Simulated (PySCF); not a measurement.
# CH6AsNSi2: core binding energies at several levels of theory

How much do the core binding energies of CH6AsNSi2 (`N#C[SiH2][AsH][SiH3]`) depend on the level of theory, and what does each level cost?

Programs: PySCF 2.14.0, with density-fitted response routines of our own. Each step states its level of theory. These are calculated values for one molecule in the gas phase, unless marked as measured. Atoms count from 0, in the outputs and in this text.

## 1. The molecule as given

11 atoms, charge 0, multiplicity 1; geometry from: PBE0-D3(BJ)/def2-SVP.

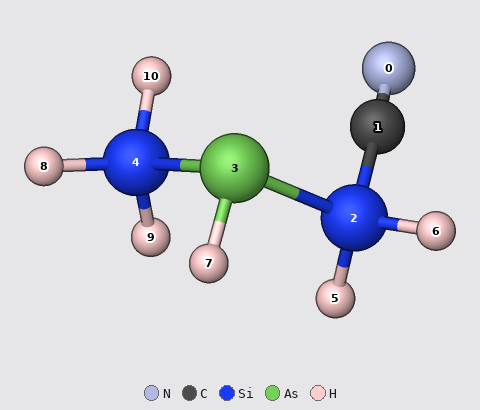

The starting geometry (nitrogen light blue, carbon dark grey, silicon blue, arsenic green, hydrogen pink), atoms numbered.

## 2. X-ray photoelectron lines: SCAN, X2C

What the job is given:

```
{"job": {"kind": "xps"}, "charge": 0, "multiplicity": 1}
N     -1.707664     2.552138     0.302927
C     -1.667726     1.399710     0.174923
Si    -1.518214    -0.439281    -0.055583
As     0.384890    -0.759062    -1.414035
Si     1.854225     0.153045     0.219874
H     -1.418022    -1.032647     1.307638
H     -2.760849    -0.899781    -0.734896
H      0.560713    -2.183555    -0.891287
H      3.224975    -0.356084    -0.079095
H      1.468525    -0.225964     1.612866
H      1.815287     1.635589     0.072295
```

Method: delta-SCF UKS SCAN, pcX-2 on the ionised atom, pcseg-1 elsewhere, spin-free X2C.

Launch:

```
$ OMP_NUM_THREADS=1 python probes_run.py task.json out
```

One launch serves the whole session: the jobs run in the order shown.

What it wrote:

```text
ground state, core basis on atom 0 (N), 152 functions
  cycle   1  E = -2931.92063578  |g| = 3.53e-01
  cycle   2  E = -2931.76447255  |g| = 8.69e-01
  cycle   3  E = -2931.94739447  |g| = 1.82e-01
  cycle   4  E = -2931.95508751  |g| = 3.51e-02
  cycle   5  E = -2931.95547211  |g| = 1.06e-02
  cycle   6  E = -2931.95551084  |g| = 3.23e-03
  cycle   7  E = -2931.95551425  |g| = 1.09e-03
  cycle   8  E = -2931.95551348  |g| = 2.45e-04
  E(ground) = -2931.92273357 Eh
hole in N 1s of atom 0
  cycle   1  E = -2916.35338833  |g| = 1.84e+00
  cycle   2  E = -2912.17925331  |g| = 2.73e+00
  cycle   3  E = -2916.31706217  |g| = 9.80e-01
  cycle   4  E = -2916.83149335  |g| = 7.49e-01
  cycle   5  E = -2917.01133968  |g| = 3.65e-01
  cycle   6  E = -2917.06414268  |g| = 6.79e-02
  cycle   7  E = -2917.06735953  |g| = 2.55e-02
  cycle   8  E = -2917.06792539  |g| = 1.23e-02
  cycle   9  E = -2917.06809938  |g| = 6.66e-03
  cycle  10  E = -2917.06817548  |g| = 3.51e-03
  cycle  11  E = -2917.06819636  |g| = 1.33e-03
  cycle  12  E = -2917.06819597  |g| = 7.27e-04
  cycle  13  E = -2917.06819610  |g| = 1.97e-04
  E(ion) = -2917.03494839 Eh   <S^2> = 0.8226   hole on atom = 1.000   binding energy = 405.117 eV
ground state, core basis on atom 1 (C), 152 functions
  cycle   1  E = -2931.94511368  |g| = 5.83e-02
  cycle   2  E = -2931.94460477  |g| = 5.13e-02
  cycle   3  E = -2931.94414170  |g| = 6.75e-02
  cycle   4  E = -2931.94518848  |g| = 5.08e-03
  cycle   5  E = -2931.94519431  |g| = 4.81e-04
  E(ground) = -2931.91584683 Eh
hole in C 1s of atom 1
  cycle   1  E = -2920.66902948  |g| = 1.50e+00
  cycle   2  E = -2915.51560716  |g| = 2.63e+00
  cycle   3  E = -2916.65529993  |g| = 1.80e+00
  cycle   4  E = -2920.88463919  |g| = 8.89e-01
  cycle   5  E = -2919.57150851  |g| = 1.27e+00
  cycle   6  E = -2921.20309794  |g| = 2.26e-01
  cycle   7  E = -2921.22004442  |g| = 7.93e-02
  cycle   8  E = -2921.22511938  |g| = 2.34e-02
  cycle   9  E = -2921.22569061  |g| = 1.12e-02
  cycle  10  E = -2921.22584261  |g| = 5.33e-03
  cycle  11  E = -2921.22591287  |g| = 3.33e-03
  cycle  12  E = -2921.22594102  |g| = 2.38e-03
  cycle  13  E = -2921.22595230  |g| = 9.30e-04
  cycle  14  E = -2921.22595545  |g| = 2.56e-04
  E(ion) = -2921.19447654 Eh   <S^2> = 0.8219   hole on atom = 1.000   binding energy = 291.743 eV
ground state, core basis on atom 2 (Si), 163 functions
  cycle   1  E = -2932.03544346  |g| = 2.88e-01
  cycle   2  E = -2932.03380989  |g| = 9.53e-02
  cycle   3  E = -2932.02164858  |g| = 2.44e-01
  cycle   4  E = -2932.03572559  |g| = 1.60e-02
  cycle   5  E = -2932.03576462  |g| = 2.79e-03
  cycle   6  E = -2932.03576706  |g| = 3.94e-04
  E(ground) = -2931.96246693 Eh
hole in Si 1s of atom 2
  cycle   1  E = -2863.06042943  |g| = 4.35e+00
  cycle   2  E = -2862.14838114  |g| = 2.57e+00
  cycle   3  E = -2862.08743581  |g| = 1.78e+00
  cycle   4  E = -2863.78257450  |g| = 8.47e-01
  cycle   5  E = -2864.01630764  |g| = 4.47e-01
  cycle   6  E = -2864.12741651  |g| = 8.44e-02
  cycle   7  E = -2864.13259044  |g| = 2.95e-02
  cycle   8  E = -2864.13321452  |g| = 9.32e-03
  cycle   9  E = -2864.13327679  |g| = 2.40e-03
  cycle  10  E = -2864.13327768  |g| = 8.15e-04
  cycle  11  E = -2864.13328090  |g| = 3.03e-04
  E(ion) = -2864.06786967 Eh   <S^2> = 0.7527   hole on atom = 1.000   binding energy = 1847.506 eV
hole in Si 2p of atom 2
  cycle   1  E = -2927.71948873  |g| = 1.24e+00
  cycle   2  E = -2926.88196404  |g| = 1.59e+00
  cycle   3  E = -2927.60908768  |g| = 9.19e-01
  cycle   4  E = -2928.00383679  |g| = 3.35e-01
  cycle   5  E = -2928.04298319  |g| = 1.42e-01
  cycle   6  E = -2928.05679714  |g| = 2.57e-02
  cycle   7  E = -2928.05719894  |g| = 9.00e-03
  cycle   8  E = -2928.05724994  |g| = 2.89e-03
  cycle   9  E = -2928.05725831  |g| = 6.24e-04
  cycle  10  E = -2928.05725836  |g| = 3.42e-04
  E(ion) = -2927.99456465 Eh   <S^2> = 0.7521   hole on atom = 1.002   binding energy = 107.972 eV
  2p3/2 = 107.736 eV   2p1/2 = 108.360 eV
ground state, core basis on atom 4 (Si), 163 functions
  cycle   1  E = -2932.03327388  |g| = 2.87e-01
  cycle   2  E = -2932.03335369  |g| = 3.55e-02
  cycle   3  E = -2932.03329879  |g| = 2.90e-02
  cycle   4  E = -2932.03342933  |g| = 1.57e-02
  cycle   5  E = -2932.03348973  |g| = 5.16e-03
  cycle   6  E = -2932.03349326  |g| = 4.28e-04
  E(ground) = -2931.96043885 Eh
hole in Si 1s of atom 4
  cycle   1  E = -2863.08462995  |g| = 4.35e+00
  cycle   2  E = -2863.02160686  |g| = 2.18e+00
  cycle   3  E = -2863.56875358  |g| = 8.64e-01
  cycle   4  E = -2864.04539209  |g| = 3.94e-01
  cycle   5  E = -2864.12549703  |g| = 2.60e-01
  cycle   6  E = -2864.14872355  |g| = 1.37e-01
  cycle   7  E = -2864.15776961  |g| = 2.77e-02
  cycle   8  E = -2864.15831355  |g| = 7.52e-03
  cycle   9  E = -2864.15835080  |g| = 2.22e-03
  cycle  10  E = -2864.15835417  |g| = 6.05e-04
  cycle  11  E = -2864.15835436  |g| = 2.43e-04
  E(ion) = -2864.09301458 Eh   <S^2> = 0.7528   hole on atom = 1.000   binding energy = 1846.767 eV
hole in Si 2p of atom 4
  cycle   1  E = -2927.74248600  |g| = 1.23e+00
  cycle   2  E = -2927.46322617  |g| = 1.18e+00
  cycle   3  E = -2927.99330716  |g| = 3.26e-01
  cycle   4  E = -2928.06815544  |g| = 1.43e-01
  cycle   5  E = -2928.07072183  |g| = 1.43e-01
  cycle   6  E = -2928.08056501  |g| = 2.52e-02
  cycle   7  E = -2928.08092224  |g| = 6.62e-03
  cycle   8  E = -2928.08095124  |g| = 1.98e-03
  cycle   9  E = -2928.08095513  |g| = 4.64e-04
  E(ion) = -2928.01930479 Eh   <S^2> = 0.7533   hole on atom = 1.002   binding energy = 107.244 eV
  2p3/2 = 107.016 eV   2p1/2 = 107.640 eV
```

Wall time 33 s (1 thread of Arm Neoverse V1, shared host); peak memory 0.6 GiB.

Binding energies by hole, beside the orbital energy of the ground state; the difference holds orbital relaxation and, for a density functional, its self-interaction error:

```csv
hole,stands for,environment,ΔSCF (eV; 2p as the shell's mean),−ε (eV),⟨S²⟩
N1s on N0,N0,nitrile nitrogen,405.12,386.4,0.823
C1s on C1,C1,nitrile carbon,291.74,274.5,0.822
Si1s on Si2,Si2,"silicon bonded to C, As, 2 H",1847.51,1794.7,0.753
Si2p on Si2,Si2,"silicon bonded to C, As, 2 H",107.94,97.5,0.752
Si1s on Si4,Si4,"silicon bonded to As, 3 H",1846.77,1794.0,0.753
Si2p on Si4,Si4,"silicon bonded to As, 3 H",107.22,96.8,0.753
```

With the spin-orbit splitting: Si2 2p3/2 107.74, 2p1/2 108.36 eV; Si4 2p3/2 107.02, 2p1/2 107.64 eV. The table gives each 2p level as the mean over the whole 2p shell (two parts 2p3/2, one part 2p1/2), which differs a little from the single hole in the log.

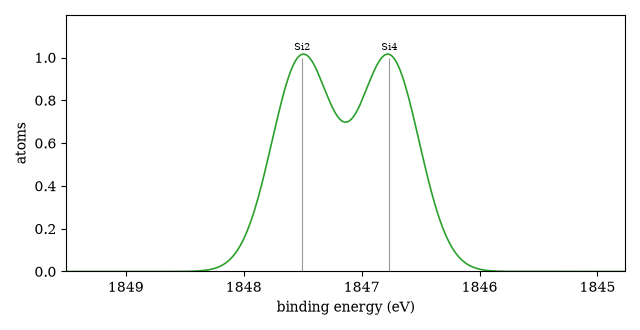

The Si1s photoelectron lines, weighted by the number of atoms. Lines are broadened to a width of 0.60 eV (Gaussian).

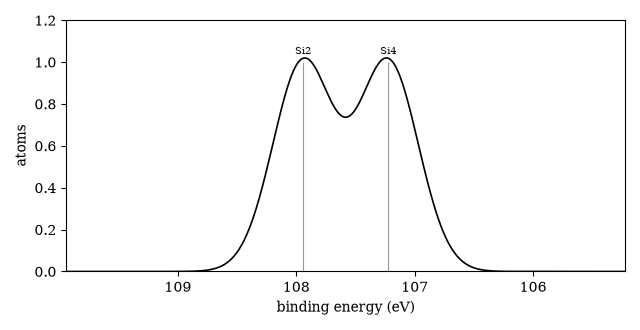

The Si2p photoelectron lines, weighted by the number of atoms. Lines are broadened to a width of 0.60 eV (Gaussian).

## 3. X-ray photoelectron lines: B3LYP, X2C

Same as in step 2 but for these lines:

```diff
@@ -1,2 +1,2 @@
-{"job": {"kind": "xps"}, "charge": 0, "multiplicity": 1}
+{"job": {"kind": "xps", "xc": "B3LYP"}, "charge": 0, "multiplicity": 1}
 N     -1.707664     2.552138     0.302927
```

With the program's defaults for keys left out, this is: delta-SCF UKS B3LYP, pcX-2 on the ionised atom, pcseg-1 elsewhere, spin-free X2C.

What it wrote:

```text
ground state, core basis on atom 0 (N), 152 functions
  cycle   1  E = -2931.78440370  |g| = 4.03e-01
  cycle   2  E = -2931.61366282  |g| = 9.42e-01
  cycle   3  E = -2931.82622974  |g| = 1.12e-01
  cycle   4  E = -2931.82931662  |g| = 3.34e-02
  cycle   5  E = -2931.82966133  |g| = 5.85e-03
  cycle   6  E = -2931.82967564  |g| = 1.43e-03
  cycle   7  E = -2931.82967650  |g| = 3.09e-04
  E(ground) = -2931.83272466 Eh
hole in N 1s of atom 0
  cycle   1  E = -2916.23604073  |g| = 1.85e+00
  cycle   2  E = -2912.33208032  |g| = 2.75e+00
  cycle   3  E = -2916.36729784  |g| = 8.62e-01
  cycle   4  E = -2916.76656421  |g| = 6.45e-01
  cycle   5  E = -2916.90987829  |g| = 2.72e-01
  cycle   6  E = -2916.93753267  |g| = 4.62e-02
  cycle   7  E = -2916.93893735  |g| = 1.57e-02
  cycle   8  E = -2916.93911637  |g| = 5.68e-03
  cycle   9  E = -2916.93914835  |g| = 2.51e-03
  cycle  10  E = -2916.93915802  |g| = 1.10e-03
  cycle  11  E = -2916.93916240  |g| = 5.98e-04
  cycle  12  E = -2916.93916109  |g| = 1.56e-04
  E(ion) = -2916.94219502 Eh   <S^2> = 0.7791   hole on atom = 1.000   binding energy = 405.192 eV
ground state, core basis on atom 1 (C), 152 functions
  cycle   1  E = -2931.82141745  |g| = 5.43e-02
  cycle   2  E = -2931.81969719  |g| = 9.57e-02
  cycle   3  E = -2931.82156612  |g| = 2.44e-02
  cycle   4  E = -2931.82169358  |g| = 2.55e-03
  cycle   5  E = -2931.82169575  |g| = 1.59e-04
  E(ground) = -2931.82480538 Eh
hole in C 1s of atom 1
  cycle   1  E = -2920.54927900  |g| = 1.51e+00
  cycle   2  E = -2915.62576605  |g| = 2.65e+00
  cycle   3  E = -2919.96364819  |g| = 1.33e+00
  cycle   4  E = -2920.93108754  |g| = 5.92e-01
  cycle   5  E = -2921.03216014  |g| = 3.79e-01
  cycle   6  E = -2921.09335899  |g| = 4.96e-02
  cycle   7  E = -2921.09477215  |g| = 2.06e-02
  cycle   8  E = -2921.09517046  |g| = 5.15e-03
  cycle   9  E = -2921.09523277  |g| = 3.28e-03
  cycle  10  E = -2921.09525974  |g| = 2.02e-03
  cycle  11  E = -2921.09527395  |g| = 9.15e-04
  cycle  12  E = -2921.09527565  |g| = 3.22e-04
  E(ion) = -2921.09835848 Eh   <S^2> = 0.7818   hole on atom = 1.000   binding energy = 291.881 eV
ground state, core basis on atom 2 (Si), 163 functions
  cycle   1  E = -2931.88320114  |g| = 1.65e-01
  cycle   2  E = -2931.88327963  |g| = 3.72e-02
  cycle   3  E = -2931.88331932  |g| = 2.36e-02
  cycle   4  E = -2931.88340831  |g| = 9.81e-03
  cycle   5  E = -2931.88342473  |g| = 2.99e-03
  cycle   6  E = -2931.88342812  |g| = 1.67e-04
  E(ground) = -2931.88643132 Eh
hole in Si 1s of atom 2
  cycle   1  E = -2862.94674659  |g| = 4.39e+00
  cycle   2  E = -2862.72580252  |g| = 2.27e+00
  cycle   3  E = -2862.93475237  |g| = 1.38e+00
  cycle   4  E = -2863.79342566  |g| = 7.31e-01
  cycle   5  E = -2863.99671549  |g| = 2.79e-01
  cycle   6  E = -2864.03882236  |g| = 4.11e-02
  cycle   7  E = -2864.04003825  |g| = 1.19e-02
  cycle   8  E = -2864.04014188  |g| = 3.03e-03
  cycle   9  E = -2864.04014751  |g| = 4.69e-04
  E(ion) = -2864.04313185 Eh   <S^2> = 0.7519   hole on atom = 1.000   binding energy = 1846.110 eV
hole in Si 2p of atom 2
  cycle   1  E = -2927.57591839  |g| = 1.23e+00
  cycle   2  E = -2927.18669272  |g| = 1.31e+00
  cycle   3  E = -2927.68526804  |g| = 6.85e-01
  cycle   4  E = -2927.89363795  |g| = 2.36e-01
  cycle   5  E = -2927.91453091  |g| = 8.12e-02
  cycle   6  E = -2927.91882181  |g| = 1.16e-02
  cycle   7  E = -2927.91890995  |g| = 2.65e-03
  cycle   8  E = -2927.91891641  |g| = 7.68e-04
  cycle   9  E = -2927.91891680  |g| = 2.09e-04
  E(ion) = -2927.92188881 Eh   <S^2> = 0.7524   hole on atom = 1.002   binding energy = 107.881 eV
  2p3/2 = 107.639 eV   2p1/2 = 108.259 eV
ground state, core basis on atom 4 (Si), 163 functions
  cycle   1  E = -2931.88169558  |g| = 1.64e-01
  cycle   2  E = -2931.88178099  |g| = 3.46e-02
  cycle   3  E = -2931.88182404  |g| = 2.06e-02
  cycle   4  E = -2931.88189907  |g| = 6.13e-03
  cycle   5  E = -2931.88190876  |g| = 2.67e-03
  cycle   6  E = -2931.88191229  |g| = 2.09e-04
  E(ground) = -2931.88482581 Eh
hole in Si 1s of atom 4
  cycle   1  E = -2862.97199191  |g| = 4.39e+00
  cycle   2  E = -2863.15126382  |g| = 2.07e+00
  cycle   3  E = -2863.71090099  |g| = 7.17e-01
  cycle   4  E = -2863.99563263  |g| = 3.11e-01
  cycle   5  E = -2864.05754923  |g| = 1.34e-01
  cycle   6  E = -2864.06294492  |g| = 7.82e-02
  cycle   7  E = -2864.06572190  |g| = 1.22e-02
  cycle   8  E = -2864.06582447  |g| = 2.29e-03
  cycle   9  E = -2864.06583008  |g| = 3.86e-04
  E(ion) = -2864.06878475 Eh   <S^2> = 0.7521   hole on atom = 1.000   binding energy = 1845.368 eV
hole in Si 2p of atom 4
  cycle   1  E = -2927.60004503  |g| = 1.23e+00
  cycle   2  E = -2927.48520597  |g| = 1.08e+00
  cycle   3  E = -2927.90143085  |g| = 2.30e-01
  cycle   4  E = -2927.93725469  |g| = 9.91e-02
  cycle   5  E = -2927.94033235  |g| = 8.05e-02
  cycle   6  E = -2927.94329108  |g| = 1.15e-02
  cycle   7  E = -2927.94336557  |g| = 2.18e-03
  cycle   8  E = -2927.94337062  |g| = 6.68e-04
  cycle   9  E = -2927.94337069  |g| = 2.11e-04
  E(ion) = -2927.94629657 Eh   <S^2> = 0.7537   hole on atom = 1.002   binding energy = 107.173 eV
  2p3/2 = 106.936 eV   2p1/2 = 107.555 eV
```

It took 52 s on 1 thread of Arm Neoverse V1, shared host; peak memory 0.7 GiB.

Binding energies by hole, beside the orbital energy of the ground state; the difference holds orbital relaxation and, for a density functional, its self-interaction error:

```
       hole  stands for                   environment  ΔSCF (eV; 2p as the shell's mean)  −ε (eV)   ⟨S²⟩
  N1s on N0          N0              nitrile nitrogen                             405.19    390.2  0.779
  C1s on C1          C1                nitrile carbon                             291.88    277.8  0.782
Si1s on Si2         Si2  silicon bonded to C, As, 2 H                            1846.11   1804.2  0.752
Si2p on Si2         Si2  silicon bonded to C, As, 2 H                             107.85    100.1  0.752
Si1s on Si4         Si4     silicon bonded to As, 3 H                            1845.37   1803.5  0.752
Si2p on Si4         Si4     silicon bonded to As, 3 H                             107.14     99.4  0.754
```

With the spin-orbit splitting: Si2 2p3/2 107.64, 2p1/2 108.26 eV; Si4 2p3/2 106.94, 2p1/2 107.56 eV. The table gives each 2p level as the mean over the whole 2p shell (two parts 2p3/2, one part 2p1/2), which differs a little from the single hole in the log.

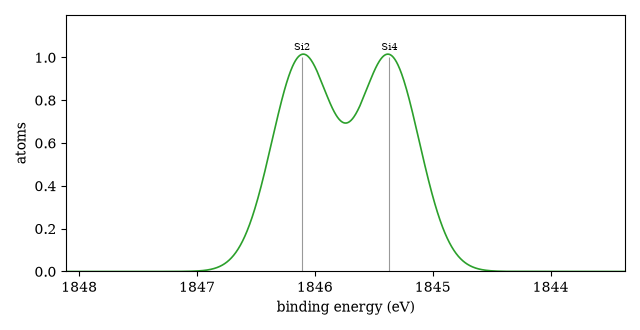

The Si1s photoelectron lines, weighted by the number of atoms. Lines are broadened to a width of 0.60 eV (Gaussian).

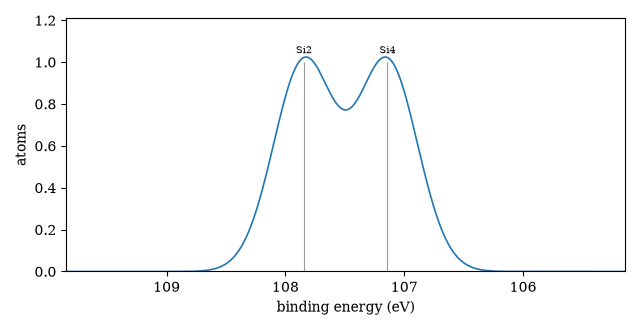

The Si2p photoelectron lines, weighted by the number of atoms. Lines are broadened to a width of 0.60 eV (Gaussian).

(Part 1 of 4 ends here.)
